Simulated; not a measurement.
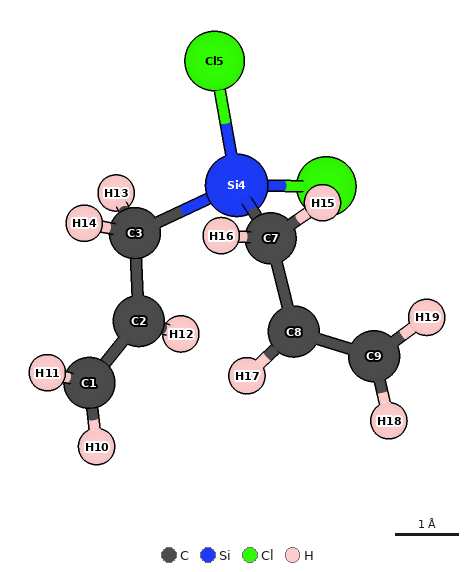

Starting structure of C6H10Cl2Si (coarse preliminary run). Style: ball-and-stick. Shown at a tilt.

The start comes from a force field.

Method: RKS PBE-D4/def2-SVP.

Input file:
```yaml
crystal:
  periodic: [false, false, false]
  atoms:
    - {symbol: C, position_ang: [-2.097600, -1.400200, 1.260200]}
    - {symbol: C, position_ang: [-1.935700, -0.165500, 0.764600]}
    - {symbol: C, position_ang: [-0.968200, 0.819000, 1.374500]}
    - {symbol: Si, position_ang: [0.373100, 1.569100, 0.235900]}
    - {symbol: Cl, position_ang: [1.318300, 3.062400, 1.272400]}
    - {symbol: Cl, position_ang: [-0.444400, 2.449700, -1.343900]}
    - {symbol: C, position_ang: [1.606500, 0.307000, -0.260900]}
    - {symbol: C, position_ang: [1.124100, -0.881100, -1.096800]}
    - {symbol: C, position_ang: [1.528200, -1.018600, -2.377900]}
    - {symbol: H, position_ang: [-2.734800, -2.117300, 0.763000]}
    - {symbol: H, position_ang: [-1.509600, -1.749100, 2.081700]}
    - {symbol: H, position_ang: [-2.517600, 0.136700, -0.066200]}
    - {symbol: H, position_ang: [-1.593600, 1.669900, 1.703300]}
    - {symbol: H, position_ang: [-0.503300, 0.472300, 2.304200]}
    - {symbol: H, position_ang: [2.446600, 0.801900, -0.764300]}
    - {symbol: H, position_ang: [2.069500, -0.150600, 0.620600]}
    - {symbol: H, position_ang: [0.447100, -1.567600, -0.674200]}
    - {symbol: H, position_ang: [1.137900, -1.821200, -2.947500]}
    - {symbol: H, position_ang: [2.235700, -0.402100, -2.905200]}
basis:
  gaussian: {orbitals: def2-SVP}
hamiltonian: {xc: pbe, dispersion: d4}
relax: {f_tol: 0.03, max_steps: 200}
```

**What does the optimiser find from here?**

Over 12 geometry steps the energy falls by 0.534 eV. The largest force component goes from 2.5 to 0.022 eV/Å. The atom that moves furthest after the best rigid fit is H19 (0.53 Å). By element the largest moves are H 0.53 Å, C 0.29 Å, Cl 0.21 Å, Si 0.08 Å. Near-neighbour distances that change, for instance: Si4–Cl6 1.985 → 2.085 Å, Si4–C7 1.833 → 1.890 Å, C8–H17 1.053 → 1.104 Å, C2–H12 1.058 → 1.105 Å. Among the angles between lasting bonds that change: C8–C7–H16 104.4° → 112.1°, C2–C3–H13 105.0° → 111.4°, C8–C9–H19 127.1° → 121.7°.

Step by step:

| step | E − E(0), eV | largest force component, eV/Å |
| --- | --- | --- |
| 0 | 0.0000 | 2.5090 |
| 1 | -0.3998 | 0.9338 |
| 2 | -0.4613 | 0.8513 |
| 3 | -0.4884 | 0.5251 |
| 4 | -0.5239 | 0.0880 |
| 5 | -0.5268 | 0.0416 |
| 6 | -0.5294 | 0.0456 |
| 7 | -0.5312 | 0.0982 |
| 8 | -0.5323 | 0.1638 |
| 9 | -0.5333 | 0.0886 |
| 10 | -0.5338 | 0.0679 |
| 11 | -0.5341 | 0.0480 |
| 12 | -0.5345 | 0.0219 |

Final geometry:

```xyz
19

C    -1.9390   -1.4429    1.1229
C    -1.8419   -0.1716    0.6909
C    -1.0304    0.9069    1.3434
Si    0.4145    1.5154    0.2866
Cl    1.3651    3.0478    1.3410
Cl   -0.3534    2.3137   -1.4794
C     1.7154    0.2161   -0.1512
C     1.1684   -0.9004   -0.9935
C     1.2465   -0.9588   -2.3356
H    -2.5431   -2.1859    0.5796
H    -1.4259   -1.7842    2.0381
H    -2.3749    0.1220   -0.2314
H    -1.6464    1.8114    1.5461
H    -0.6078    0.5737    2.3163
H     2.5293    0.7650   -0.6710
H     2.1299   -0.1518    0.8125
H     0.6231   -1.6936   -0.4536
H     0.7956   -1.7914   -2.8971
H     1.7572   -0.1766   -2.9212
```

After the run, drawn alike:

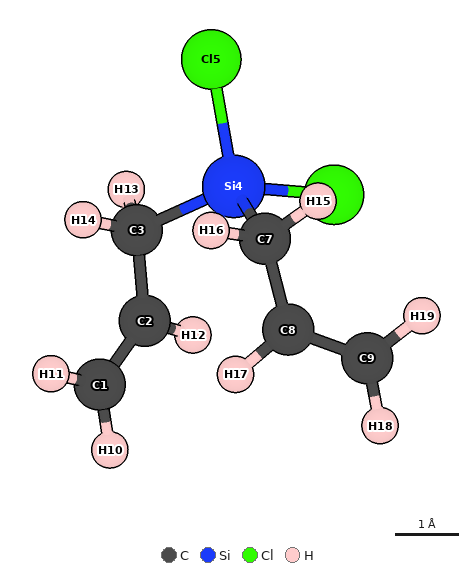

Run time: the run behind this (19 atoms in its input) took 34 s of wall time on one NVIDIA H100 GPU, with 6 threads (processor not recorded). The GPU was shared, and the program was a development build.
